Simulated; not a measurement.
## λ, α²F and ρ(T) of MgTi in the Bh ordering

Question: is the lattice of MgTi in the Bh ordering stable, and if so, what are its coupling constant and resistivity?

Method: DFT PBEsol, scalar-relativistic, plane waves, PAW.

The structure was built from a prototype and need not be the compound's stable phase.

### Step 1. The starting structure

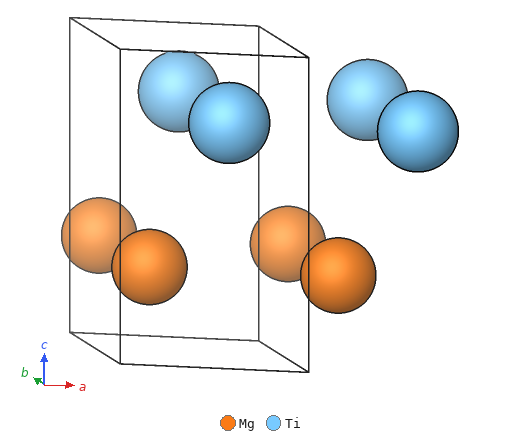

Start, viewed slightly off an axis; magnesium orange, titanium blue. 2×2×1 cells are drawn.

Coordinates:

```cif
data_structure
_symmetry_space_group_name_H-M 'P 1'
_symmetry_Int_Tables_number 1
_cell_length_a 3.0698
_cell_length_b 3.0698
_cell_length_c 5.0130
_cell_angle_alpha 90.000
_cell_angle_beta 90.000
_cell_angle_gamma 120.000
_cell_volume 40.91
loop_
_atom_site_label
_atom_site_type_symbol
_atom_site_fract_x
_atom_site_fract_y
_atom_site_fract_z
_atom_site_occupancy
Mg1 Mg 0.33333 0.66667 0.25000 1
Ti2 Ti 0.66667 0.33333 0.75000 1
```

### Step 2. Relaxing cell and atoms

Lattice constant and positions set the bands and the force constants, so the cell is relaxed first.

input.yaml reads:

```yaml
crystal:
  lattice:
    - [3.06982, 0.0, 0.0]
    - [-1.53491, 2.65854, 0.0]
    - [0.0, 0.0, 5.01302]
  atoms:
    - { symbol: Mg, position: [0.33333333, 0.66666667, 0.25] }
    - { symbol: Ti, position: [0.66666667, 0.33333333, 0.75] }
kpoints:
  mp_grid: { grid: [12, 12, 6] }
hamiltonian:
  xc: pbesol
scf:
  occupations: { method: gaussian, width: 0.1 }
output:
  forces: true
  stress: true
  eigenvalues: true
  write_density: true
  write_potential: true
  elf: true
  volumetric_format: npy
relax:
  adjacent_minimum: "off"
  f_tol: 0.005
  max_steps: 80
  cell: { stress_tol: 0.05 }
```

Command:

```sh
$ dft run input.yaml --threads 4 --pin off --max-ram 8192MiB --backend cpu --events-out ev --progress --plain --runs-dir out
```

Numbers of over 12 decimals in the logs are rounded to 6 here.

Log:

```text
Engine: dft, x86_64-unknown-linux-gnu
Pseudopotentials: kind: paw
Pseudopotential: Mg, paw, valence charge 10, recommended cutoff 420 eV (normal), Mg.paw
Pseudopotential: Ti, paw, valence charge 12, recommended cutoff 420 eV (normal), Ti.paw
Functional definition: PBEsol
  exchange = pbesol_x
  correlation = pbesol_c
Crystal: 2 atoms, lattice volume = 40.912 Å³
Basis set: ecut = 420 eV, 785 PW (Γ), exchange–correlation on 48×48×72 points (8 copies of the dense FFT grid, shifted against one another)
Bands: 15, of which v1, the nominal top of the filled ones, is band 11 counted from 1 (10 counted from 0)
Symmetry: 12 space group operations
Space group: P-6m2 (ITA 187), of the structure as read, at distance tolerance 3.4e-5 Å
k-points: 76 of 864 (time reversal used)
Non-local potential: Mg, projectors of the file, l = 0: 3, l = 1: 2, l = 2: 1
Non-local potential: Ti, projectors of the file, l = 0: 3, l = 1: 2, l = 2: 3, l = 3: 1
PAW form: soft (Blöchl's): semilocal exchange-correlation on the pseudo side does not see the compensation charge
PAW frozen core: Mg, regenerated for the run's functional, and the local potential with it (the file was generated under x = pbe(κ = 0.804, μ = 0.219515), c = pbe(β = 0.066725))
PAW frozen core: Ti, regenerated for the run's functional, and the local potential with it (the file was generated under x = pbe(κ = 0.804, μ = 0.219515), c = pbe(β = 0.066725))
PAW one-centre angular grid: Mg, 110 points (default); XC on 64 Gauss nodes
PAW one-centre angular grid: Ti, 590 points (default); XC on 64 Gauss nodes
Initial density: superposition of atomic densities (neutral atoms: chi_scale 0, normalization atom), corrected by the library's trained network
Initial wavefunctions: pseudopotential atomic-orbital guess
Functional: x = pbesol(κ = 0.804, μ = 0.123457), c = pbesol(β = 0.046)
SCF iter   1: F=—  HF=-4385.339531 eV  |F-HF|=—  |Δ(HF+E_count)|=         —  Δρ=3.78e-3  dr2=4.78e-3  ethr=1.77e-3  ⟨swp⟩=4.9  Hψ=5096  notcnv=0
preconditioner: auto → none  [metal: Δε(μ)=0.004 eV  Ē_g=3.322 eV  σ=0.100 eV  W_gap=0.02  n_scr=8 (ndim 8)  ℏωp=14.2 eV  f_vac=0.000  D(μ)=3.65/eV (n_scr^D=36)  sad-step TF]
SCF iter   2: F=—  HF=-4385.337323 eV  |F-HF|=—  |Δ(HF+E_count)|=   2.21e-3  Δρ=1.90e-3  dr2=2.05e-3  ethr=2.17e-5  ⟨swp⟩=2.0  Hψ=2236  notcnv=0
SCF iter   3: F=—  HF=-4385.336763 eV  |F-HF|=—  |Δ(HF+E_count)|=   5.61e-4  Δρ=4.73e-4  dr2=1.75e-4  ethr=9.34e-6  ⟨swp⟩=2.0  Hψ=1897  notcnv=0
SCF iter   4: F=—  HF=-4385.336726 eV  |F-HF|=—  |Δ(HF+E_count)|=   3.66e-5  Δρ=2.50e-4  dr2=5.38e-5  ethr=7.97e-7  ⟨swp⟩=3.0  Hψ=2028  notcnv=0
SCF iter   5: F=—  HF=-4385.336690 eV  |F-HF|=—  |Δ(HF+E_count)|=   3.60e-5  Δρ=6.68e-5  dr2=3.51e-6  ethr=2.44e-7  ⟨swp⟩=1.9  Hψ=1261  notcnv=0
SCF iter   6: F=—  HF=-4385.336689 eV  |F-HF|=—  |Δ(HF+E_count)|=   6.57e-7  Δρ=2.22e-5  dr2=3.21e-7  ethr=1.60e-8  ⟨swp⟩=2.5  Hψ=1609  notcnv=0
SCF iter   7: F=-4385.336689 eV  HF=-4385.336689 eV  |F-HF|=9.12e-9  |Δ(HF+E_count)|=   7.30e-8  Δρ=3.75e-6  dr2=1.19e-8  ethr=4.55e-10  ⟨swp⟩=8.3  Hψ=7165  notcnv=0
SCF 1 converged in 7 iterations: F = -4385.336689 eV  dr2 = 1.19e-8
  greatest PAW one-centre occupation: 1.000 electrons in one spin orbital (limit 2), on the Mg atom at site 0 (counted from 0), in its partial waves of l = 0
relax step   1: F+E_penalty+E_count = -4385.33668924 eV  Δ(F+E_penalty+E_count) = +0.000e0 eV  max|allowed force component| = 3.527e-17 eV/Å  Δτ_max = 0.0000 Å  P = -5.327 GPa  Ω = 40.912 Å³  (7 SCF iters, dr2 threshold 1.00e-7 eV, accepted)
Crystal: 2 atoms, lattice volume = 37.489 Å³
Basis set: ecut = 420 eV, 713 PW (Γ), exchange–correlation on 48×48×72 points (8 copies of the dense FFT grid, shifted against one another)
Initial density: handed on by an earlier stage of this run
Initial wavefunctions: those handed on with the density
iter 1 solved again at ethr=1.22e-4 eV; its pass at ethr=3.10e-3 eV (dr2=2.68e-2 eV) is discarded
SCF iter   1: F=—  HF=-4385.485001 eV  |F-HF|=—  |Δ(HF+E_count)|=         —  Δρ=5.08e-3  dr2=2.72e-2  ethr=1.22e-4  ⟨swp⟩=1.9  Hψ=6919  notcnv=0
preconditioner: auto → Kerker (q_TF=auto, 2.496 Å⁻¹)  [metal: Δε(μ)=0.010 eV  Ē_g=3.658 eV  σ=0.100 eV  W_gap=0.05  n_scr=10 (ndim 8)  ℏωp=14.9 eV  f_vac=0.000  D(μ)=2.85/eV (n_scr^D=34)]
SCF iter   2: F=—  HF=-4385.481947 eV  |F-HF|=—  |Δ(HF+E_count)|=   3.05e-3  Δρ=2.78e-3  dr2=6.87e-3  ethr=1.22e-4  ⟨swp⟩=1.0  Hψ=1140  notcnv=0
SCF iter   3: F=—  HF=-4385.480583 eV  |F-HF|=—  |Δ(HF+E_count)|=   1.36e-3  Δρ=1.03e-3  dr2=1.09e-3  ethr=3.12e-5  ⟨swp⟩=2.0  Hψ=1416  notcnv=0
SCF iter   4: F=—  HF=-4385.480413 eV  |F-HF|=—  |Δ(HF+E_count)|=   1.70e-4  Δρ=3.30e-4  dr2=3.81e-5  ethr=4.94e-6  ⟨swp⟩=2.0  Hψ=1383  notcnv=0
SCF iter   5: F=—  HF=-4385.480382 eV  |F-HF|=—  |Δ(HF+E_count)|=   3.03e-5  Δρ=1.15e-4  dr2=5.23e-6  ethr=1.73e-7  ⟨swp⟩=2.1  Hψ=1428  notcnv=0
SCF iter   6: F=—  HF=-4385.480381 eV  |F-HF|=—  |Δ(HF+E_count)|=   1.15e-6  Δρ=2.59e-5  dr2=3.14e-7  ethr=2.38e-8  ⟨swp⟩=2.3  Hψ=1524  notcnv=0
SCF iter   7: F=-4385.480381 eV  HF=-4385.480381 eV  |F-HF|=4.64e-10  |Δ(HF+E_count)|=   5.19e-8  Δρ=2.96e-6  dr2=3.41e-9  ethr=9.09e-10  ⟨swp⟩=9.1  Hψ=7774  notcnv=0
SCF 2 converged in 7 iterations: F = -4385.480381 eV  dr2 = 3.41e-9
  Residual-converged pass: ⟨swp⟩=1.0  Hψ=1445  notcnv=0  max |occ|·‖R‖ = 7.0e-9 eV (tolerance 1.0e-8 eV)  dr2=3.41e-9  dr2_onsite=6.96e-10  max |Δocc| = 1.7e-10
relax step   2: F+E_penalty+E_count = -4385.48038118 eV  Δ(F+E_penalty+E_count) = -1.437e-1 eV  max|allowed force component| = 1.026e-17 eV/Å  Δτ_max = 0.0000 Å  P = -0.616 GPa  Ω = 37.489 Å³  energy of the carried Pulay correction = +9.541e-5 eV  (7 SCF iters, dr2 threshold 2.00e-7 eV, accepted)
Crystal: 2 atoms, lattice volume = 36.765 Å³
Basis set: ecut = 420 eV, 725 PW (Γ), exchange–correlation on 48×48×72 points (8 copies of the dense FFT grid, shifted against one another)
iter 1 solved again at ethr=5.06e-5 eV; its pass at ethr=3.10e-3 eV (dr2=1.11e-2 eV) is discarded
SCF iter   1: F=—  HF=-4385.492028 eV  |F-HF|=—  |Δ(HF+E_count)|=         —  Δρ=4.27e-3  dr2=1.14e-2  ethr=5.06e-5  ⟨swp⟩=1.9  Hψ=7007  notcnv=0
preconditioner: auto → none  [metal: Δε(μ)=0.045 eV  Ē_g=3.812 eV  σ=0.100 eV  W_gap=0.24  n_scr=4 (ndim 8)  ℏωp=15.0 eV  f_vac=0.000  D(μ)=1.85/eV (n_scr^D=22)]
SCF iter   2: F=—  HF=-4385.489981 eV  |F-HF|=—  |Δ(HF+E_count)|=   2.05e-3  Δρ=1.61e-3  dr2=1.17e-3  ethr=5.06e-5  ⟨swp⟩=2.0  Hψ=1247  notcnv=0
SCF iter   3: F=—  HF=-4385.489793 eV  |F-HF|=—  |Δ(HF+E_count)|=   1.89e-4  Δρ=6.64e-4  dr2=1.95e-4  ethr=5.32e-6  ⟨swp⟩=2.0  Hψ=1404  notcnv=0
SCF iter   4: F=—  HF=-4385.489776 eV  |F-HF|=—  |Δ(HF+E_count)|=   1.67e-5  Δρ=1.35e-4  dr2=2.74e-6  ethr=8.87e-7  ⟨swp⟩=1.8  Hψ=1253  notcnv=0
iter 5 did not close the SCF: its close was put off for the readings that it lacked (scf_convergence_deferred on its scf_iter line)
SCF iter   5: F=-4385.489777 eV  HF=-4385.489777 eV  |F-HF|=1.90e-8  |Δ(HF+E_count)|=   1.15e-6  Δρ=1.55e-5  dr2=5.80e-8  ethr=1.25e-8  ⟨swp⟩=2.0  Hψ=1488  notcnv=0
SCF iter   6: F=-4385.489777 eV  HF=-4385.489777 eV  |F-HF|=3.89e-10  |Δ(HF+E_count)|=   2.08e-8  Δρ=1.40e-6  dr2=4.55e-10  ethr=2.64e-10  ⟨swp⟩=6.2  Hψ=6877  notcnv=0
SCF 3 converged in 6 iterations: F = -4385.489777 eV  dr2 = 4.55e-10
relax step   3: F+E_penalty+E_count = -4385.48977713 eV  Δ(F+E_penalty+E_count) = -9.396e-3 eV  max|allowed force component| = 2.313e-17 eV/Å  Δτ_max = 0.0000 Å  P = +0.707 GPa  Ω = 36.765 Å³  energy of the carried Pulay correction = +1.204e-4 eV  (6 SCF iters, dr2 threshold 2.00e-7 eV, accepted)
[...]
relax step   4: F+E_penalty+E_count = -4385.49768409 eV  Δ(F+E_penalty+E_count) = -7.907e-3 eV  max|allowed force component| = 1.026e-17 eV/Å  Δτ_max = 0.0000 Å  P = -0.178 GPa  Ω = 37.196 Å³  energy of the carried Pulay correction = +1.063e-4 eV  (6 SCF iters, dr2 threshold 2.00e-7 eV, accepted)
[...]
relax step   5: F+E_penalty+E_count = -4385.49776529 eV  Δ(F+E_penalty+E_count) = -8.120e-5 eV  max|allowed force component| = 2.313e-17 eV/Å  Δτ_max = 0.0000 Å  P = -0.007 GPa  Ω = 37.106 Å³  energy of the carried Pulay correction = +1.089e-4 eV  (6 SCF iters, dr2 threshold 1.58e-7 eV, accepted)
Basis set: ecut = 420 eV, 725 PW (Γ), exchange–correlation on 40×40×72 points (8 copies of the dense FFT grid, shifted against one another)
Initial wavefunctions: pseudopotential atomic-orbital guess (no wavefunctions were taken with the density)
iter 1 solved again at ethr=2.15e-8 eV; its pass at ethr=3.10e-3 eV (dr2=4.73e-6 eV) is discarded
SCF iter   1: F=—  HF=-4385.497621 eV  |F-HF|=—  |Δ(HF+E_count)|=         —  Δρ=1.18e-4  dr2=2.64e-7  ethr=2.15e-8  ⟨swp⟩=4.2  Hψ=8740  notcnv=0
preconditioner: auto → none  [metal: Δε(μ)=0.007 eV  Ē_g=3.758 eV  σ=0.100 eV  W_gap=0.04  n_scr=4 (ndim 8)  ℏωp=14.9 eV  f_vac=0.000  D(μ)=2.19/eV (n_scr^D=22)]
SCF iter   2: F=—  HF=-4385.497605 eV  |F-HF|=—  |Δ(HF+E_count)|=   1.53e-5  Δρ=5.85e-5  dr2=6.56e-8  ethr=1.20e-9  ⟨swp⟩=2.4  Hψ=1939  notcnv=0
SCF iter   3: F=—  HF=-4385.497604 eV  |F-HF|=—  |Δ(HF+E_count)|=   9.81e-7  Δρ=6.33e-6  dr2=1.43e-8  ethr=2.98e-10  ⟨swp⟩=2.1  Hψ=1427  notcnv=0
SCF iter   4: F=—  HF=-4385.497604 eV  |F-HF|=—  |Δ(HF+E_count)|=   8.99e-9  Δρ=2.36e-6  dr2=5.19e-10  ethr=6.49e-11  ⟨swp⟩=2.1  Hψ=1418  notcnv=0
SCF iter   5: F=—  HF=-4385.497604 eV  |F-HF|=—  |Δ(HF+E_count)|=   1.19e-9  Δρ=5.33e-7  dr2=2.75e-11  ethr=2.36e-12  ⟨swp⟩=2.2  Hψ=1490  notcnv=0
SCF iter   6: F=-4385.497604 eV  HF=-4385.497604 eV  |F-HF|=0.00e0  |Δ(HF+E_count)|=  3.73e-11  Δρ=3.93e-8  dr2=4.47e-13  ethr=1.00e-12  ⟨swp⟩=5.1  Hψ=4441  notcnv=0
SCF 6 converged in 6 iterations: F = -4385.497604 eV  dr2 = 4.47e-13
relax step   6: F+E_penalty+E_count = -4385.49760443 eV  Δ(F+E_penalty+E_count) = +1.609e-4 eV  max|allowed force component| = 2.313e-17 eV/Å  Δτ_max = 0.0000 Å  P = -0.001 GPa  Ω = 37.106 Å³  stress off target by 3.50e-3 GPa  SCF on the basis re-selected at this cell (its energy is not comparable with the rows above)  (6 SCF iters)
basis re-selected at this cell: Δ(F+E_penalty+E_count) = +1.609e-4 eV, ΔP = +0.006 GPa vs the last step (what re-selecting the basis moved, of the pressure what is left beyond the Pulay correction that the steps carried, after the strain that the cell walked since its last selection, with what the two solves' SCF thresholds leave and, on support functions, any second-order correction that the steps lacked; it is no measure of the basis error at this ecutwfc). The dense FFT grid was sized anew with the basis: this SCF ran on 20×20×36 points, the steps before it on 24×24×36, so part of this shift can come from that change (see relax.cell in the input reference). [rest of the remark cut]
SCF converged after 6 iterations
Free energy (F): -4385.497604 eV
Harris-Foulkes:  -4385.497604 eV  (|F-HF|=0.00e0)
Internal energy: -4385.486644 eV  (E = F + TS)
E sigma→0 (E₀):  -4385.492124 eV
Entropy (-TS):   -0.010960 eV (-5.480 meV/atom)
Fermi energy:    9.630588 eV
--- Per-component energies (eV) ---
  E_band       = -508.746167
  E_kinetic    = 347.752658
  E_local      = -2409.996112  (includes V_loc(G=0)·N_el)
  E_nonlocal   = 106.644039
  E_hartree    = 900.692415
  E_xc         = -125.012969
  E_vxc        = -158.217970  (∫ρ·V_xc dr)
  E_paw        = -1303.329585  (= ΣΔE_a)
  E_vpaw       = -196.313703  (= ΣTr[D̂ρ^β])
  E_aug_tail   = 0.000107  (compensation charges beyond the density's cutoff)
  E_ewald      = -1902.435444
  E_core_change = 0.198247  (= ΣΔE_core)
  E_smearing   = -0.010960  (= −TS)
  E_closure    = -0.000000  (closes the sum)
  Σ components = -4385.497604   (vs F -4385.497604, Δ=0.00e0)
--- Forces (eV/Å), atoms counted from 1 ---
  atom   1  Mg     0.00000000     0.00000000    -0.00000000
  atom   2  Ti    -0.00000000    -0.00000000     0.00000000
  max |Σ_I F_I| component: 2.83e-17 eV/Å
--- Stress (GPa, compression-positive) ---
       -0.002762      -0.000000       0.000000
       -0.000000      -0.002762      -0.000000
        0.000000      -0.000000       0.003501
  P = ⅓ Tr σ = -0.0007 GPa (-0.007 kbar)
--- Band table (eV; the first three rows and the last of 76) ---
  k-point 0: bands = [... 7 lower, -22.8045, 2.7898, 7.2860, 8.2940, 10.8008, 10.8008, 12.3172, 12.3172]
  k-point 1: bands = [... 7 lower, -22.8045, 2.9523, 6.5697, 8.6613, 10.8010, 10.8010, 12.3131, 12.3131]
  k-point 2: bands = [... 7 lower, -22.8045, 3.4097, 5.4869, 8.9488, 10.8014, 10.8014, 12.3051, 12.3051]
  k-point 75: bands = [... 7 lower, -23.1368, 8.9610, 9.2434, 9.4147, 9.5696, 10.8582, 10.8745, 13.1666]
--- Relaxed structure (5 steps of the walk, 5 accepted, 1 SCFs on fresh bases) ---
  F+E_penalty+E_count = -4385.49760443 eV   max|allowed force component| = 2.313e-17 eV/Å   (the final SCF, on the basis selected at the relaxed cell)
  cell:  # Å, volume = 37.1064 Å³
    - [2.871641, 0, 0.0]
    - [-1.435820, 2.486914, 0.0]
    - [0.0, 0.0, 5.195870]
  atoms:
    - { symbol: Mg, position: [0.333333, 0.666667, 0.25] }
    - { symbol: Ti, position: [0.666667, 0.333333, 0.75] }
```

The job ended after 5.7 s (4 threads of Intel Xeon Platinum 8488C (Sapphire Rapids), shared host; peak memory 0.47 GiB).

The steps of the relaxation:

```csv
step,energy less that of the first step (eV),largest force component (eV/Å),pressure (GPa),volume (Å³)
1,0.0000,0.0000,-5.33,40.91
2,-0.1437,0.0000,-0.62,37.49
3,-0.1531,0.0000,0.71,36.77
4,-0.1610,0.0000,-0.18,37.20
5,-0.1611,0.0000,-0.01,37.11
6*,-0.1609,0.0000,0.00,37.11
```

Relaxation steps marked * repeat the geometry before them on a plane-wave basis chosen anew for their cell, so energy and pressure can jump there.

Forces are held to the 12 operations that the run works with; a distortion that breaks them can't arise in this run.

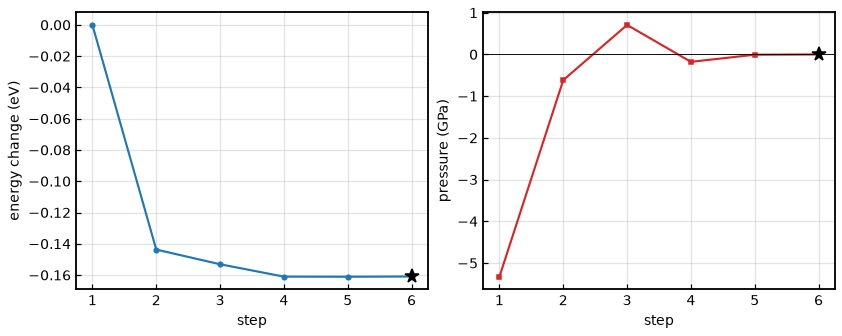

Energy and pressure along the relaxation. Stars mark steps on a basis chosen anew.

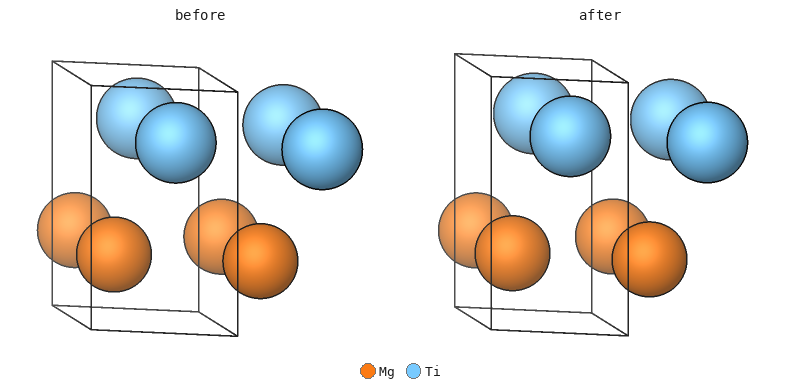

Before and after, at one scale.

```csv
"conventional cell, symmetrised",before,after,change
a (Å),3.070,2.872,-6.5 %
b (Å),3.070,2.872,-6.5 %
c (Å),5.013,5.196,+3.6 %
volume (Å³/atom),20.46,18.55,-9.3 %
```

The relaxed structure:

```cif
data_structure
_symmetry_space_group_name_H-M 'P 1'
_symmetry_Int_Tables_number 1
_cell_length_a 2.8716
_cell_length_b 2.8716
_cell_length_c 5.1959
_cell_angle_alpha 90.000
_cell_angle_beta 90.000
_cell_angle_gamma 120.000
_cell_volume 37.11
loop_
_atom_site_label
_atom_site_type_symbol
_atom_site_fract_x
_atom_site_fract_y
_atom_site_fract_z
_atom_site_occupancy
Mg1 Mg 0.33333 0.66667 0.25000 1
Ti2 Ti 0.66667 0.33333 0.75000 1
```

Numbers from this step:

```
pressure          : -6.74e-4 GPa
volume per atom   : 18.55 Å³
metallic on mesh  : yes
gap on the k-mesh : 0 eV
```

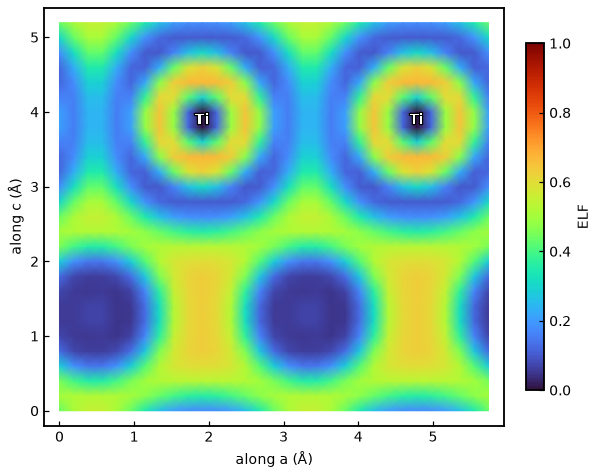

ELF in the ac plane at fractional y = 0.333, with atoms of Ti within 0.2 Å of it. It is the smooth field of the valence electrons, not physical close to the nuclei.

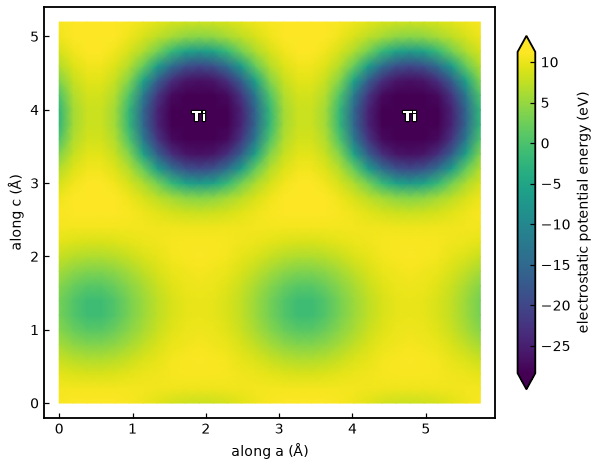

Electrostatic potential energy in the ac plane at fractional y = 0.333, with atoms of Ti within 0.2 Å of it. With pseudopotentials it is smooth inside the atoms' cores, unlike the true potential.

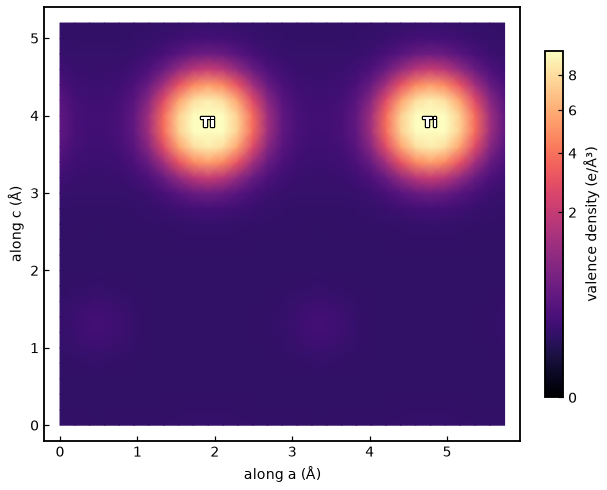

Valence density in the ac plane at fractional y = 0.333, with atoms of Ti within 0.2 Å of it. It is the smooth field of the valence electrons, not physical close to the nuclei. The colour scale is stretched toward low values.

The largest force is now zero by symmetry and the largest stress component 0.0035 GPa.

(Continued in part 2 of 4.)

[Logs are printed without paths, hosts, clocks, repeated set-up lines and the standing remarks that a program may print on its own settings, such as how far it seeks lower states.]

[Hosts, paths, dates, database ids (printed as entryN), source tags and the programs' standing remarks are cut or masked in the printed files.]
